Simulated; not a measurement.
**A bimetallic surface: Li on Ti(0001), three quarters in the top layer, both faces**

Wanted: the photoemission signature of Li on Ti(0001), three quarters in the top layer, both faces.

Program: an electronic-structure code. Level of theory: DFT, PBEsol, plane-wave PAW, default files, scalar-relativistic, in the first sound run; inputs show where later runs differ. Results are calculated unless marked as measured.

## 1. The structure

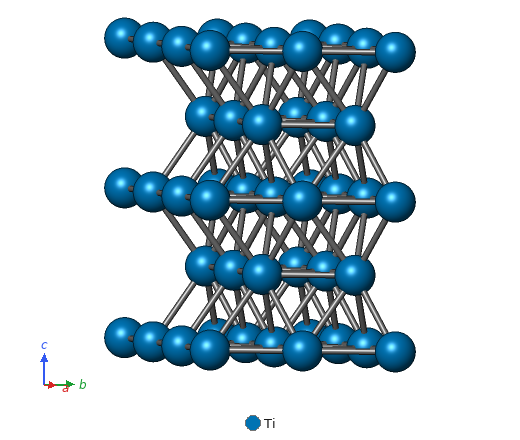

The cell as given, from the side, with the c axis up (titanium blue). 3×2×1 cells are drawn. Some periodic images of atoms are drawn too.

The cell holds 5 atoms: 5 Ti. Its edges and angles: a = 2.940 Å, b = 2.940 Å, c = 23.300 Å, α = 90.0°, β = 90.0°, γ = 60.0°. It derives from Ti. Vacuum lies along c.

## 2. The clean face

The clean face is the reference for what the added atoms change.

Contents of input.yaml:

```yaml
crystal:
  lattice:
    - [2.94, 0.0, 0.0]
    - [1.47, 2.5461146871, 0.0]
    - [0.0, 0.0, 23.3]
  atoms:
    - { symbol: Ti, position: [0.0, 0.0, 0.699570815] }
    - { symbol: Ti, position: [0.666666667, 0.666666667, 0.599785408] }
    - { symbol: Ti, position: [0.0, 0.0, 0.5] }
    - { symbol: Ti, position: [0.666666667, 0.666666667, 0.400214592] }
    - { symbol: Ti, position: [0.0, 0.0, 0.300429185] }
kpoints:
  mp_grid: { grid: [18, 18, 1] }
scf:
  occupations: { method: fermi_dirac, width: 0.05 }
  n_extra_bands: 12
hamiltonian:
  xc: pbesol
  pseudopotentials: { kind: paw }
output:
  forces: true
  write_potential: true
  volumetric_format: []
  dos:
    projected: true
    de: 0.05
    e_range: [-30, 12]
    method: { smearing: { sigma: 0.1, scheme: gaussian } }
relax:
  f_tol: 0.03
  max_steps: 50
  constraints: [{ sites: [2] }]
```

Run with:

```
$ dft run input.yaml --threads 4 --pin off --max-ram 14336MiB --backend cpu --events-out ev --progress --plain --runs-dir out
```

Numbers of over 12 decimals in the logs are rounded to 6 here.

The program printed:

```text
scf.n_extra_bands = 12 over 30 filled bands (N_el = 60.0): the run solves 42 bands
Engine: dft, aarch64-unknown-linux-gnu
Pseudopotentials: kind: paw
Pseudopotential: Ti, paw, valence charge 12, recommended cutoff 420 eV (normal), Ti.paw
Functional definition: PBEsol
  exchange = pbesol_x
  correlation = pbesol_c
Crystal: 5 atoms, lattice volume = 174.414 Å³
Basis set: ecut = 420 eV, 3353 PW (Γ), exchange–correlation on 40×40×320 points (8 copies of the dense FFT grid, shifted against one another)
Bands: 42, of which v1, the nominal top of the filled ones, is band 30 counted from 1 (29 counted from 0)
Symmetry: 12 space group operations
Space group: P-6m2 (ITA 187), of the structure as read, at distance tolerance 5.6e-5 Å
k-points: 37 of 324 (time reversal used)
Non-local potential: Ti, projectors of the file, l = 0: 3, l = 1: 2, l = 2: 3, l = 3: 1
PAW form: soft (Blöchl's): semilocal exchange-correlation on the pseudo side does not see the compensation charge
PAW frozen core: Ti, regenerated for the run's functional, and the local potential with it (the file was generated under x = pbe(κ = 0.804, μ = 0.219515), c = pbe(β = 0.066725))
PAW one-centre angular grid: Ti, 590 points (default); XC on 64 Gauss nodes
Initial density: superposition of atomic densities (neutral atoms: chi_scale 0, normalization atom), corrected by the library's trained network
Initial wavefunctions: pseudopotential atomic-orbital guess
Functional: x = pbesol(κ = 0.804, μ = 0.123457), c = pbesol(β = 0.046)
SCF iter   1: F=—  HF=-12367.365842 eV  |F-HF|=—  |Δ(HF+E_count)|=         —  Δρ=1.16e-2  dr2=2.22e0  ethr=1.77e-3  ⟨swp⟩=8.2  Hψ=7222  notcnv=0
preconditioner: auto → LDOS  [metal: Δε(μ)=0.012 eV  Ē_g=2.833 eV  σ=0.050 eV  W_gap=0.06  n_scr=16 (ndim 8)  ℏωp=12.6 eV  f_vac=0.433  D(μ)=9.82/eV (n_scr^D=112)  β→1.0]
SCF iter   2: F=—  HF=-12367.328100 eV  |F-HF|=—  |Δ(HF+E_count)|=   3.77e-2  Δρ=4.47e-3  dr2=6.06e-2  ethr=1.77e-3  ⟨swp⟩=2.0  Hψ=2178  notcnv=0  defer=31
SCF iter   3: F=—  HF=-12367.322524 eV  |F-HF|=—  |Δ(HF+E_count)|=   5.58e-3  Δρ=1.27e-3  dr2=1.24e-2  ethr=1.01e-4  ⟨swp⟩=2.5  Hψ=2577  notcnv=0  defer=31
SCF iter   4: F=—  HF=-12367.322020 eV  |F-HF|=—  |Δ(HF+E_count)|=   5.04e-4  Δρ=2.80e-4  dr2=2.71e-4  ethr=2.07e-5  ⟨swp⟩=1.8  Hψ=1643  notcnv=0  defer=31
SCF iter   5: F=—  HF=-12367.322041 eV  |F-HF|=—  |Δ(HF+E_count)|=   2.07e-5  Δρ=1.97e-4  dr2=1.72e-4  ethr=4.52e-7  ⟨swp⟩=2.4  Hψ=2215  notcnv=0  defer=31
SCF iter   6: F=-12367.322037 eV  HF=-12367.322037 eV  |F-HF|=1.52e-7  |Δ(HF+E_count)|=   3.87e-6  Δρ=3.89e-5  dr2=6.91e-6  ethr=3.75e-8  ⟨swp⟩=13.8  Hψ=12620  notcnv=0
SCF 1 converged in 6 iterations: F = -12367.322037 eV  dr2 = 6.91e-6
  greatest PAW one-centre occupation: 0.999 electrons in one spin orbital (limit 2), on the Ti atom at site 2 (counted from 0), in its partial waves of l = 0
relax step   1: F+E_penalty+E_count = -12367.32203713 eV  Δ(F+E_penalty+E_count) = +0.000e0 eV  max|allowed force component| = 7.624e-1 eV/Å  Δτ_max = 0.0000 Å  (6 SCF iters, dr2 threshold 2.25e-5 eV, accepted)
Initial density: handed on by an earlier stage of this run
Initial wavefunctions: those handed on with the density
SCF iter   1: F=—  HF=-12367.807141 eV  |F-HF|=—  |Δ(HF+E_count)|=         —  Δρ=2.29e-2  dr2=4.49e0  ethr=3.10e-3  ⟨swp⟩=5.0  Hψ=4410  notcnv=0  defer=2
preconditioner: auto → LDOS  [metal: Δε(μ)=0.018 eV  Ē_g=2.980 eV  σ=0.050 eV  W_gap=0.09  n_scr=16 (ndim 8)  ℏωp=12.6 eV  f_vac=0.451  D(μ)=6.30/eV (n_scr^D=48)  β→1.0]
SCF iter   2: F=—  HF=-12367.610525 eV  |F-HF|=—  |Δ(HF+E_count)|=   1.97e-1  Δρ=1.40e-2  dr2=1.53e0  ethr=3.10e-3  ⟨swp⟩=2.8  Hψ=2638  notcnv=0  defer=27
SCF iter   3: F=—  HF=-12367.504163 eV  |F-HF|=—  |Δ(HF+E_count)|=   1.06e-1  Δρ=3.31e-3  dr2=6.04e-2  ethr=2.55e-3  ⟨swp⟩=2.0  Hψ=2170  notcnv=0  defer=28
SCF iter   4: F=—  HF=-12367.497939 eV  |F-HF|=—  |Δ(HF+E_count)|=   6.22e-3  Δρ=1.15e-3  dr2=3.27e-3  ethr=1.01e-4  ⟨swp⟩=2.1  Hψ=2561  notcnv=0  defer=28
SCF iter   5: F=—  HF=-12367.498310 eV  |F-HF|=—  |Δ(HF+E_count)|=   3.71e-4  Δρ=4.13e-4  dr2=4.30e-4  ethr=5.46e-6  ⟨swp⟩=2.2  Hψ=2167  notcnv=0  defer=28
SCF iter   6: F=—  HF=-12367.498315 eV  |F-HF|=—  |Δ(HF+E_count)|=   5.26e-6  Δρ=1.15e-4  dr2=1.08e-4  ethr=7.17e-7  ⟨swp⟩=2.1  Hψ=1954  notcnv=0  defer=28
SCF iter   7: F=-12367.498317 eV  HF=-12367.498327 eV  |F-HF|=1.00e-5  |Δ(HF+E_count)|=   1.18e-5  Δρ=7.67e-5  dr2=1.37e-5  ethr=6.05e-8  ⟨swp⟩=14.5  Hψ=12453  notcnv=0
SCF 2 converged in 7 iterations: F = -12367.498317 eV  dr2 = 1.37e-5
  Residual-converged pass: ⟨swp⟩=1.0  Hψ=1703  notcnv=0  max |occ|·‖R‖ = 7.1e-9 eV (tolerance 1.0e-8 eV)  dr2=1.37e-5  dr2_onsite=1.50e-6  max |Δocc| = 2.4e-11
relax step   2: F+E_penalty+E_count = -12367.49831708 eV  Δ(F+E_penalty+E_count) = -1.763e-1 eV  max|allowed force component| = 3.249e-1 eV/Å  Δτ_max = 0.1947 Å  (7 SCF iters, dr2 threshold 3.63e-5 eV, accepted)
SCF iter   1: F=—  HF=-12367.669129 eV  |F-HF|=—  |Δ(HF+E_count)|=         —  Δρ=2.08e-2  dr2=1.01e1  ethr=3.10e-3  ⟨swp⟩=4.8  Hψ=4071  notcnv=0  defer=8
preconditioner: auto → LDOS  [metal: Δε(μ)=0.006 eV  Ē_g=2.981 eV  σ=0.050 eV  W_gap=0.03  n_scr=16 (ndim 8)  ℏωp=12.6 eV  f_vac=0.456  D(μ)=8.52/eV (n_scr^D=100)  β→1.0]
SCF iter   2: F=—  HF=-12367.510442 eV  |F-HF|=—  |Δ(HF+E_count)|=   1.59e-1  Δρ=5.21e-3  dr2=6.74e-2  ethr=3.10e-3  ⟨swp⟩=1.2  Hψ=1870  notcnv=0  defer=5
SCF iter   3: F=—  HF=-12367.509163 eV  |F-HF|=—  |Δ(HF+E_count)|=   1.28e-3  Δρ=3.34e-3  dr2=4.74e-2  ethr=1.12e-4  ⟨swp⟩=2.6  Hψ=2554  notcnv=0  defer=30
SCF iter   4: F=—  HF=-12367.506186 eV  |F-HF|=—  |Δ(HF+E_count)|=   2.98e-3  Δρ=6.44e-4  dr2=3.04e-3  ethr=7.89e-5  ⟨swp⟩=2.0  Hψ=2042  notcnv=0  defer=30
SCF iter   5: F=—  HF=-12367.506069 eV  |F-HF|=—  |Δ(HF+E_count)|=   1.17e-4  Δρ=2.36e-4  dr2=4.74e-4  ethr=5.06e-6  ⟨swp⟩=1.9  Hψ=1789  notcnv=0  defer=29
SCF iter   6: F=—  HF=-12367.506062 eV  |F-HF|=—  |Δ(HF+E_count)|=   7.47e-6  Δρ=6.76e-5  dr2=2.58e-5  ethr=7.90e-7  ⟨swp⟩=1.9  Hψ=1780  notcnv=0  defer=29
SCF iter   7: F=-12367.506061 eV  HF=-12367.506063 eV  |F-HF|=1.58e-6  |Δ(HF+E_count)|=   1.38e-6  Δρ=2.37e-5  dr2=2.10e-6  ethr=1.10e-8  ⟨swp⟩=14.6  Hψ=13796  notcnv=0
SCF 3 converged in 7 iterations: F = -12367.506061 eV  dr2 = 2.10e-6
  Residual-converged pass: ⟨swp⟩=1.1  Hψ=1706  notcnv=0  max |occ|·‖R‖ = 7.1e-9 eV (tolerance 1.0e-8 eV)  dr2=2.10e-6  dr2_onsite=1.17e-7  max |Δocc| = 1.7e-11
relax step   3: F+E_penalty+E_count = -12367.50606131 eV  Δ(F+E_penalty+E_count) = -7.744e-3 eV  max|allowed force component| = 1.528e-1 eV/Å  Δτ_max = 0.0970 Å  (7 SCF iters, dr2 threshold 6.60e-6 eV, accepted)
[...]
relax step   4: F+E_penalty+E_count = -12367.51224236 eV  Δ(F+E_penalty+E_count) = -6.181e-3 eV  max|allowed force component| = 1.545e-2 eV/Å  Δτ_max = 0.0403 Å  (6 SCF iters, dr2 threshold 4.24e-6 eV, accepted)
iter 1 solved again at ethr=5.20e-9 eV; its pass at ethr=3.10e-3 eV (dr2=3.12e-6 eV) is discarded
SCF iter   1: F=—  HF=-12367.512231 eV  |F-HF|=—  |Δ(HF+E_count)|=         —  Δρ=2.92e-5  dr2=3.12e-6  ethr=5.20e-9  ⟨swp⟩=1.0  Hψ=3996  notcnv=0
preconditioner: auto → LDOS  [metal: Δε(μ)=0.020 eV  Ē_g=2.938 eV  σ=0.050 eV  W_gap=0.10  n_scr=16 (ndim 8)  ℏωp=12.6 eV  f_vac=0.447  D(μ)=6.58/eV (n_scr^D=60)  β→1.0]
SCF iter   2: F=—  HF=-12367.512244 eV  |F-HF|=—  |Δ(HF+E_count)|=   1.31e-5  Δρ=2.44e-5  dr2=2.99e-6  ethr=5.19e-9  ⟨swp⟩=2.1  Hψ=2389  notcnv=0
SCF iter   3: F=—  HF=-12367.512244 eV  |F-HF|=—  |Δ(HF+E_count)|=   2.69e-7  Δρ=7.62e-6  dr2=3.06e-7  ethr=4.98e-9  ⟨swp⟩=2.4  Hψ=2131  notcnv=0
SCF iter   4: F=-12367.512244 eV  HF=-12367.512244 eV  |F-HF|=5.95e-8  |Δ(HF+E_count)|=   2.87e-8  Δρ=4.64e-6  dr2=7.11e-8  ethr=1.67e-10  ⟨swp⟩=11.0  Hψ=9918  notcnv=0
SCF 5 converged in 4 iterations: F = -12367.512244 eV  dr2 = 7.11e-8
relax step   5: F+E_penalty+E_count = -12367.51224371 eV  Δ(F+E_penalty+E_count) = -1.356e-6 eV  max|allowed force component| = 1.576e-2 eV/Å  Δτ_max = 0.0000 Å  (4 SCF iters, accepted)
NSCF: frozen V_eff on 37 k-points
the band table was solved once a step of the walk had ended and its energy, with any forces and stress, was formed, with the checks that follow a solve (8209 applications of the Hamiltonian). They found nothing against the state; the energy, forces and stress were not computed again (output.eigenvalues in the input reference)
WARN: The output density's exchange-correlation potential varies sharply where the density is thin. Do not read a vacuum level from v_tot or v_xc, or from such a field of the output density. On a cell that repeats whose density bears no net charge and no dipole along the vacuum's axis use v_es (v_loc + v_h of the components); under efield.dipole_correction with no amplitude use v_es + v_field, which holds any externa [...]
SCF converged after 4 iterations
Free energy (F): -12367.512244 eV
Harris-Foulkes:  -12367.512244 eV  (|F-HF|=5.95e-8)
Internal energy: -12367.456699 eV  (E = F + TS)
E sigma→0 (E₀):  -12367.484471 eV
Entropy (-TS):   -0.055545 eV (-11.109 meV/atom)
Fermi energy:    4.454656 eV
--- Per-component energies (eV) ---
  E_band       = -1313.385633
  E_kinetic    = 1361.996950
  E_local      = -50834.739957  (includes V_loc(G=0)·N_el)
  E_nonlocal   = 49.193046
  E_hartree    = 24784.827000
  E_xc         = -481.755787
  E_vxc        = -605.204267  (∫ρ·V_xc dr)
  E_paw        = -5113.509354  (= ΣΔE_a)
  E_vpaw       = -854.305991  (= ΣTr[D̂ρ^β])
  E_aug_tail   = 0.000546  (compensation charges beyond the density's cutoff)
  E_ewald      = 17865.833936
  E_core_change = 0.696922  (= ΣΔE_core)
  E_smearing   = -0.055545  (= −TS)
  E_closure    = 0.000000  (closes the sum)
  Σ components = -12367.512244   (vs F -12367.512244, Δ=0.00e0)
--- Forces (eV/Å), atoms counted from 1 ---
  atom   1  Ti    -0.00000000     0.00000000    -0.00904291
  atom   2  Ti     0.00000000     0.00000000     0.01576035
  atom   3  Ti     0.00000000    -0.00000000     0.00000000
  atom   4  Ti     0.00000000     0.00000000    -0.01576035
  atom   5  Ti    -0.00000000     0.00000000     0.00904291
  max |Σ_I F_I| component: 1.48e-16 eV/Å
--- Band table (eV; the first three rows and the last of 37) ---
  k-point 0: bands = [... 26 lower, 4.3560, 5.0078, 5.0088, 5.0088, 5.0253, 5.0491, 5.0491, 5.1257, ... 8 higher]
  k-point 1: bands = [... 26 lower, 4.3483, 4.8041, 4.8762, 5.0163, 5.0247, 5.0594, 5.0864, 5.1872, ... 8 higher]
  k-point 2: bands = [... 26 lower, 4.3019, 4.5068, 4.6173, 4.8671, 4.9543, 5.1088, 5.1890, 5.2003, ... 8 higher]
  k-point 36: bands = [... 26 lower, 3.1964, 3.5805, 3.7431, 4.3029, 4.4842, 4.5680, 4.5727, 4.5863, ... 8 higher]
--- Relaxed structure (5 steps of the walk, 5 accepted, 0 SCFs on fresh bases) ---
  F+E_penalty+E_count = -12367.51224371 eV   max|allowed force component| = 1.576e-2 eV/Å
  atoms:
    - { symbol: Ti, position: [0, 0, 0.690187] }
    - { symbol: Ti, position: [0.666667, 0.666667, 0.599459] }
    - { symbol: Ti, position: [0.0, 0.0, 0.500000] }
    - { symbol: Ti, position: [0.666667, 0.666667, 0.400541] }
    - { symbol: Ti, position: [0, 0, 0.309813] }
```

Run time: 52 s. Hardware: 4 threads of Arm Neoverse V1, shared host; peak memory 0.63 GiB; 3 min of CPU time.

Relaxation path:

```
step  energy less that of the first step (eV)  largest force component (eV/Å)
   1                                   0.0000                          0.7624
   2                                  -0.1763                          0.3249
   3                                  -0.1840                          0.1528
   4                                  -0.1902                          0.0155
   5                                  -0.1902                          0.0158
```

Forces are held to the 12 operations that the run works with; a distortion that breaks them can't arise in this run.

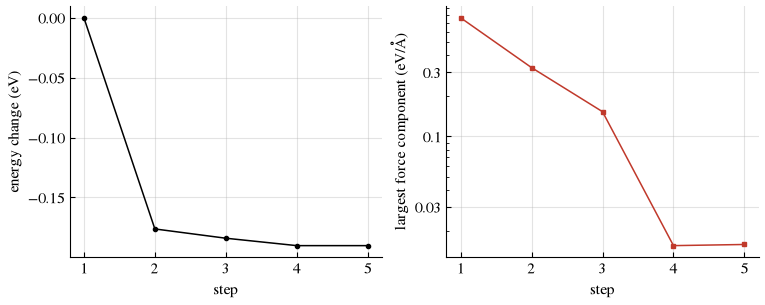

Energy and largest force along the relaxation.

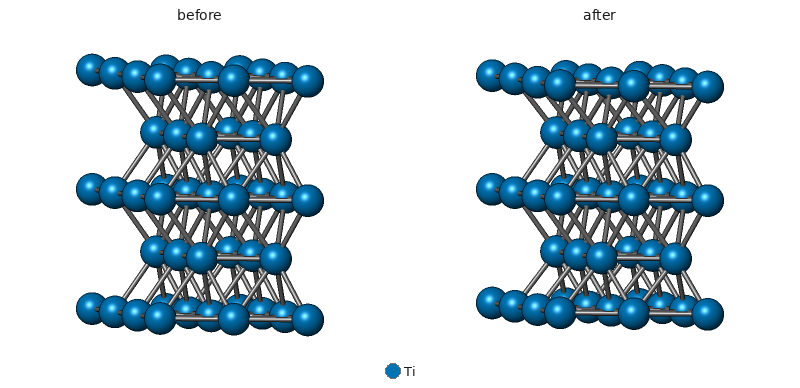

Before and after, at one scale.

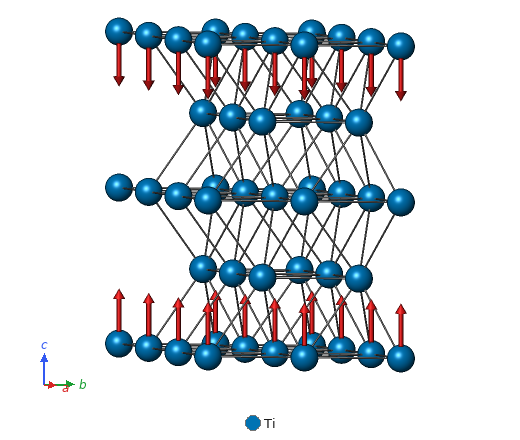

Displacements in the relaxation, exaggerated; the longest in the cell stands for 0.22 Å. 3×2×1 cells are drawn. Some periodic images of atoms are drawn too.

The atoms that moved most (Å):

```
atom     dx     dy      dz  length
 Ti1  0.000  0.000  -0.219   0.219
 Ti5  0.000  0.000   0.219   0.219
 Ti2  0.000  0.000  -0.008   0.008
 Ti4  0.000  0.000   0.008   0.008
```

The relaxed structure:

```cif
data_structure
_symmetry_space_group_name_H-M 'P 1'
_symmetry_Int_Tables_number 1
_cell_length_a 2.9400
_cell_length_b 2.9400
_cell_length_c 23.3000
_cell_angle_alpha 90.000
_cell_angle_beta 90.000
_cell_angle_gamma 60.000
_cell_volume 174.41
loop_
_atom_site_label
_atom_site_type_symbol
_atom_site_fract_x
_atom_site_fract_y
_atom_site_fract_z
_atom_site_occupancy
Ti1 Ti 0.00000 0.00000 0.69019 1
Ti2 Ti 0.66667 0.66667 0.59946 1
Ti3 Ti 0.00000 0.00000 0.50000 1
Ti4 Ti 0.66667 0.66667 0.40054 1
Ti5 Ti 0.00000 0.00000 0.30981 1
```

Numbers from this step:

```yaml
free_energy: -12367.5122 eV
energy_at_zero_smearing: -12367.4845 eV
smearing_term_ts: 0.05555 eV
fermi_energy: 4.455 eV
symmetry_operations: 12
zero_of_energy: Fermi level
share_of_occupied_states_in_no_projected_shell: 0.0304 of the occupied states in the window
dos_at_the_fermi_level: 6.559 states/eV/cell
work_function_upper_face: 4.504 eV
work_function_lower_face: 4.504 eV
```

The planar mean, electrostatic potential oscillates, so the rows of the table below give means over windows of 2.18 Å about each position, cut where the curve ends. Its maxima inside the range that stand out by 2 % of the span (Å: eV): 8.3: -1.65, 10.5: -0.501, 12.8: -0.501, 15.0: -1.65. Its minima: 7.1: -12.7, 9.3: -12.6, 11.7: -12.5, 14.0: -12.6, 16.2: -12.7.

From the Fermi level. Table of planar mean, electrostatic potential by z; means over each step:

```
z (Å)  planar mean, electrostatic potential (eV)
 1.09                                       4.50
 3.27                                       4.49
 5.45                                       2.22
 7.63                                      -7.63
 9.81                                      -6.85
11.99                                      -6.97
14.17                                      -7.35
16.35                                      -6.99
18.53                                       3.95
20.71                                       4.50
22.89                                       4.50
```

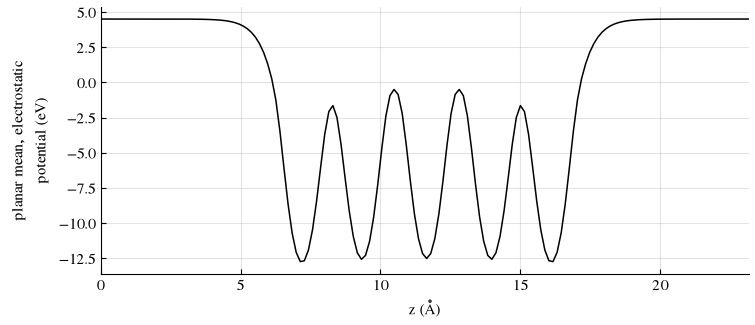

Planar mean, electrostatic potential against z.

Recipe: projected DOS times atomic cross section and asymmetry factor (linear light, 10° from the polarisation), occupied states only, Fermi edge at 77 K, a Lorentzian width of 0.05 eV growing by 0.05 eV per eV of binding energy, and a resolution of 0.2 eV. Each atom is damped by exp[−depth/(λ cos θ)], θ = 45° from the normal, λ from the universal curve. Curves are cut 10 eV under the photon energy, above any shell that the free atom's threshold puts out of reach, or at the lower edge of the window: 7.7 eV at 21.2 eV, 7.7 eV at 40.8 eV, 7.7 eV at 150 eV, 7.7 eV at 1486.7 eV and 7.7 eV at 9251.7 eV. Matrix elements of the solid and inelastic losses aren't modelled, nor non-dipole terms, which matter above 3 keV.

How the area divides among the shells (%):

```
 shell  21.2 eV  40.8 eV  150 eV  1486.7 eV  9251.7 eV
 Ti 4s      2.4      1.8     3.1       55.3       97.8
Ti 4p*      0.2      0.0     0.2        1.8        0.5
 Ti 3d     97.4     98.2    96.7       42.9        1.8
```

Cross sections used, in Mb an electron:

```
 shell  21.2 eV  40.8 eV  150 eV  1486.7 eV  9251.7 eV
 Ti 4s    0.081    0.061   0.013     2.3e-4     3.3e-6
Ti 4p*    0.049    0.013  0.0061     5.3e-5     1.7e-7
 Ti 3d      2.5      2.0    0.16     9.2e-5     4.2e-8
```

At the Fermi level the DOS is 6.56 states/eV a cell, and on the broadened curves Ti 3d holds 85 % of the total there.

[end of part 1 of 4]

[Logs are printed without paths, hosts, clocks, repeated set-up lines and the standing remarks that a program may print on its own settings, such as how far it seeks lower states.]

[Hosts, paths, dates, database ids (printed as entryN), source tags and the programs' standing remarks are cut or masked in the printed files.]

[Maps of the electrostatic potential energy from the program leave out the sawtooth potential of an applied field or a dipole correction, so their vacuum need not be flat; work functions include it.]
